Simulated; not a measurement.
# BNH2O (SMILES BN=O): levels of theory compared

We compute a comparison of 5 runs (HSE06/STO-3G, r2SCAN/STO-3G, wB97M-V/STO-3G, CCSDT/STO-3G, CCSD/STO-3G) of BNH2O. 

Program for the calculation: unnamed code.

59 further runs of the same task are left out: 4 that didn't finish, 55 set aside as unsound or not needed.

## Step 1: The structure to begin with

BNH2O has 5 atoms, charge 0, and is taken as a singlet. SMILES: `BN=O`. The N2–B1 distance was set to 2.590 Å, away from the relaxed value. At this shape a bond of the SMILES string is far longer than usual.

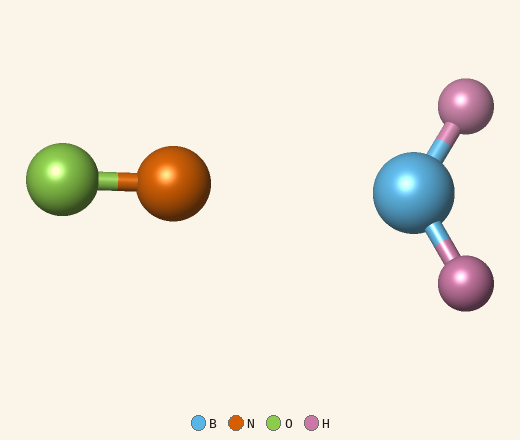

Viewed from a chosen angle; boron blue, nitrogen orange, oxygen green, hydrogen pink.

## Step 2: The energy at HSE06/STO-3G (run 1)

File input.yaml:

```yaml
crystal:
  periodic: [false, false, false]
  atoms:
    - {symbol: B, position_ang: [-1.041753, 1.321519, -0.709915]}
    - {symbol: N, position_ang: [0.435210, -0.552070, 0.296940]}
    - {symbol: O, position_ang: [1.113730, -1.415380, 0.760240]}
    - {symbol: H, position_ang: [-1.897433, 1.028719, -1.444955]}
    - {symbol: H, position_ang: [-0.825233, 2.427639, -0.412615]}
basis:
  gaussian: {orbitals: STO-3G}
hamiltonian: {xc: {name: HSE06}}
accuracy: high
```

Command:

```bash
$ dft run input.yaml --threads 1 --pin off --max-ram 2610MiB --events-out events.jsonl --progress --plain --runs-dir runs
```

Standard output:

```text
Warning: RAYON_NUM_THREADS=1 ignored (pool sized by the plan → 1); use --threads N
Functional definition: HSE06
  name "HSE06"
  parameter a = 0.25
  parameter omega = 0.11/bohr
  exchange = pbe_x - a*pbe_x_sr(omega) + a*exact_x_sr(omega)
  correlation = pbe_c
273 factors; integrals over basis functions are off by at most 2.9e-8 eV
55 factors; integrals over basis functions are off by at most 4.6e-10 eV
mean field evaluation 1: about -4166.5251 eV, gradient 2.1e1 eV
mean field evaluation 2: about -4082.1046 eV, gradient 3.8e1 eV
mean field evaluation 4: about -4167.4048 eV, gradient 2.2e1 eV
mean field evaluation 8: about -4168.1475 eV, gradient 1.8e1 eV
mean field evaluation 16: about -4176.0401 eV, gradient 1.0e-3 eV
mean field evaluation 32: about -4169.1293 eV, gradient 1.5e1 eV
mean field evaluation 64: about -4176.0176 eV, gradient 1.0e0 eV
mean field -4176.04013857 eV, -153.4666444706 hartree, gradient 5.0e-8 eV, S^2 0.000000; 3 other end points of the search recorded, 0 dependent functions left out
reference -4176.04014012 eV, -153.4666445276 hartree; 11, 11 occupied and 6, 6 virtual orbitals, 273 factors
Total energy: -4176.04014012 eV, -153.4666445276 hartree
```

Wall time 3.3 s (1 thread of Arm Neoverse V1, shared host); peak memory 0.092 GiB.

## Step 3: A single-point energy at r2SCAN/STO-3G (run 2)

File input.yaml:

```yaml
crystal:
  periodic: [false, false, false]
  atoms:
    - symbol: B
      position_ang: [-1.041753, 1.321519, -0.709915]
    - symbol: "N"
      position_ang: [0.435210, -0.552070, 0.296940]
    - symbol: O
      position_ang: [1.113730, -1.415380, 0.760240]
    - symbol: H
      position_ang: [-1.897433, 1.028719, -1.444955]
    - symbol: H
      position_ang: [-0.825233, 2.427639, -0.412615]
basis:
  gaussian:
    orbitals: STO-3G
hamiltonian:
  xc: {name: r2SCAN}
accuracy: high
```

Command:

```bash
$ dft run input.yaml --threads 1 --pin off --max-ram 2610MiB --events-out events.jsonl --progress --plain --runs-dir runs
```

Standard output:

```text
Warning: RAYON_NUM_THREADS=1 ignored (pool sized by the plan → 1); use --threads N
Functional definition: r2SCAN
  name "r2SCAN"
  parameter k0 = 0.174
  parameter k1 = 0.065
  parameter a1 = 4.9479
  exchange = r2scan_x(k0 = k0, k1 = k1, a1 = a1)
  correlation = r2scan_c
273 factors; integrals over basis functions are off by at most 2.9e-8 eV
mean field evaluation 1: about -4169.0506 eV, gradient 2.7e1 eV
mean field evaluation 2: about -4083.3270 eV, gradient 4.4e1 eV
mean field evaluation 4: about -4171.7907 eV, gradient 2.2e1 eV
mean field evaluation 8: about -4171.7279 eV, gradient 2.2e1 eV
mean field evaluation 16: about -4179.3998 eV, gradient 5.3e-1 eV
mean field evaluation 32: about -4179.3842 eV, gradient 1.0e-6 eV
mean field evaluation 64: about -4179.3481 eV, gradient 9.6e-2 eV
mean field evaluation 96: about -4176.6107 eV, gradient 1.2e1 eV
mean field -4179.38424290 eV, -153.5895380384 hartree, gradient 9.6e-8 eV, S^2 0.000000; 4 other end points of the search recorded, 0 dependent functions left out
reference -4179.38424322 eV, -153.5895380498 hartree; 11, 11 occupied and 6, 6 virtual orbitals, 273 factors
Total energy: -4179.38424322 eV, -153.5895380498 hartree
```

It took 9.3 s on 1 thread of Arm Neoverse V1, shared host; peak memory 0.13 GiB.

Run 3 isn't shown in full; the table further down has it.

## Step 4: A single-point energy at CCSDT/STO-3G (run 4)

File job.yaml:

```yaml
crystal:
  periodic: [false, false, false]
  atoms:
    - {symbol: B, position_ang: [-1.041753, 1.321519, -0.709915]}
    - {symbol: "N", position_ang: [0.435210, -0.552070, 0.296940]}
    - {symbol: O, position_ang: [1.113730, -1.415380, 0.760240]}
    - {symbol: H, position_ang: [-1.897433, 1.028719, -1.444955]}
    - {symbol: H, position_ang: [-0.825233, 2.427639, -0.412615]}
basis:
  gaussian: {orbitals: STO-3G}
correlation: {method: ccsdt, frozen_orbitals: {B: 1, H: 0, "N": 1, O: 1}}
accuracy: high
scf: {omitted_lower_state_checks: [cluster_reference, increment]}
```

Command:

```bash
$ dft run job.yaml --threads 1 --pin off --max-ram 2610MiB --events-out events.jsonl --progress --plain --runs-dir runs
```

Standard output:

```text
Warning: RAYON_NUM_THREADS=1 ignored (pool sized by the plan → 1); use --threads N
[... 14 lines left out ...]
3 core orbitals not correlated: weight in the atoms' cores, before any rotation towards them, 1.000 or more for the frozen orbitals, at most 0.000 for the correlated occupied ones
[... 82 lines left out ...]
WARN: these amplitudes may be one of several solutions (largest doubles amplitude 1.06, level shift 8.91 eV)
Total energy: -4166.21136407 eV, -153.1054436700 hartree
Checks for a lower state left out: cluster_reference, increment
```

Run time: 0.97 s. Hardware: 1 thread of Arm Neoverse V1, shared host.

## Step 5: A single-point energy at CCSD/STO-3G (run 5)

File in.yaml:

```yaml
basis:
  gaussian: {orbitals: STO-3G}
crystal:
  periodic: [false, false, false]
  atoms:
    - {symbol: B, position_ang: [-1.041753, 1.321519, -0.709915]}
    - {symbol: N, position_ang: [0.435210, -0.552070, 0.296940]}
    - {symbol: O, position_ang: [1.113730, -1.415380, 0.760240]}
    - {symbol: H, position_ang: [-1.897433, 1.028719, -1.444955]}
    - {symbol: H, position_ang: [-0.825233, 2.427639, -0.412615]}
correlation: {method: ccsd, frozen_orbitals: {B: 1, H: 0, "N": 1, O: 1}}
accuracy: high
scf: {omitted_lower_state_checks: [cluster_reference, increment]}
```

Command:

```bash
$ dft run in.yaml --threads 1 --pin off --max-ram 2610MiB --events-out events.jsonl --progress --plain --runs-dir runs
```

Standard output:

```text
Warning: RAYON_NUM_THREADS=1 ignored (pool sized by the plan → 1); use --threads N
[... 14 lines left out ...]
3 core orbitals not correlated: weight in the atoms' cores, before any rotation towards them, 1.000 or more for the frozen orbitals, at most 0.000 for the correlated occupied ones
[... 55 lines left out ...]
WARN: these amplitudes may be one of several solutions (largest doubles amplitude 0.94, level shift 8.91 eV)
Total energy: -4165.35828044 eV, -153.0740934248 hartree
Checks for a lower state left out: cluster_reference, increment
```

Wall time 0.28 s (1 thread of Arm Neoverse V1, shared host).

## Step 6: All runs side by side

```csv
run,level,frozen core orbitals,energy (Eh),wall time
1,HSE06/STO-3G,–,-153.466645,3.3 s
2,r2SCAN/STO-3G,–,-153.589538,9.3 s
3,wB97M-V/STO-3G,–,-153.613766,39 s
4,CCSDT/STO-3G,3,-153.105444,0.97 s
5,CCSD/STO-3G,3,-153.074093,0.28 s
```

## Step 7: Results

| quantity | value |
| --- | --- |
| run 5: total energy | -153.07409 Eh |
| run 5: correlation energy (3 core orbitals frozen) | -338.3 mEh |
| run 5: T1 diagnostic | 0.078 |

In words: Totals of different functionals can't be ranked against each other. In run 5 the T1 diagnostic is large, so a single reference may not serve. In runs 4, 5 the log says that unrestricted orbitals would lower the reference, so the values rest on an unstable closed-shell determinant (other closed-shell runs at this shape may share the fault). In runs 1, 2, 3, 4, 5 the basis is minimal, so the values are rough. All runs together took 53 s, the longest 39 s.
